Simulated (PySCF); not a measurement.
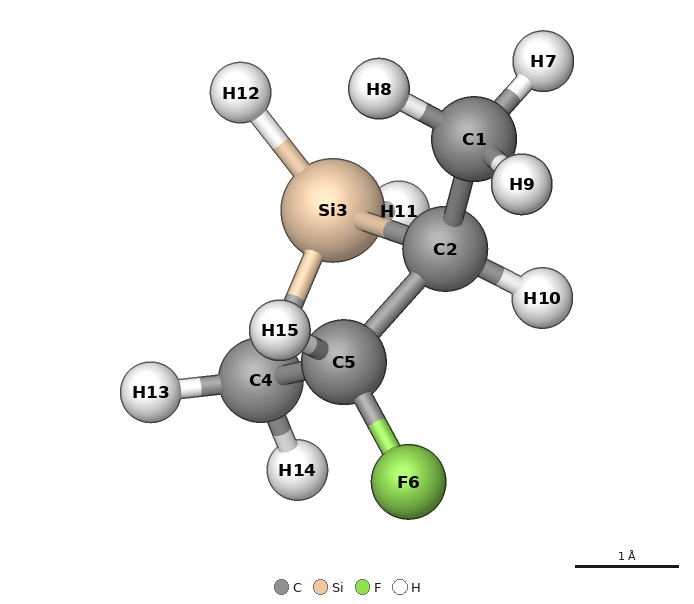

The view is orthographic, and the bar gives the scale. The computed structure is the end point of a GFN2-xTB optimisation. No frequency run is at hand to confirm it as a minimum.

Give an XYZ file in the frame of the picture: x to the right, y up, z towards the viewer, origin at the mean of the atomic positions.

```xyz
15
C4H9FSi
C    0.97   1.21   1.15
C    0.69   0.14   0.10
Si  -0.41   0.51  -1.44
C   -1.11  -1.13  -0.76
C   -0.30  -0.96   0.53
F    0.33  -2.12   0.93
H    1.64   1.96   0.75
H    0.04   1.70   1.45
H    1.43   0.77   2.03
H    1.63  -0.34  -0.18
H    0.24   0.51  -2.75
H   -1.30   1.66  -1.26
H   -2.17  -1.25  -0.61
H   -0.75  -2.01  -1.31
H   -0.92  -0.65   1.37
```

Run time: the TDDFT wB97X-D/def2-SVPD run behind this (15 atoms in its input) took 32 s on one thread of Arm Neoverse V1, with a peak memory of 0.83 GiB. The host was shared with other jobs, which can slow a run.
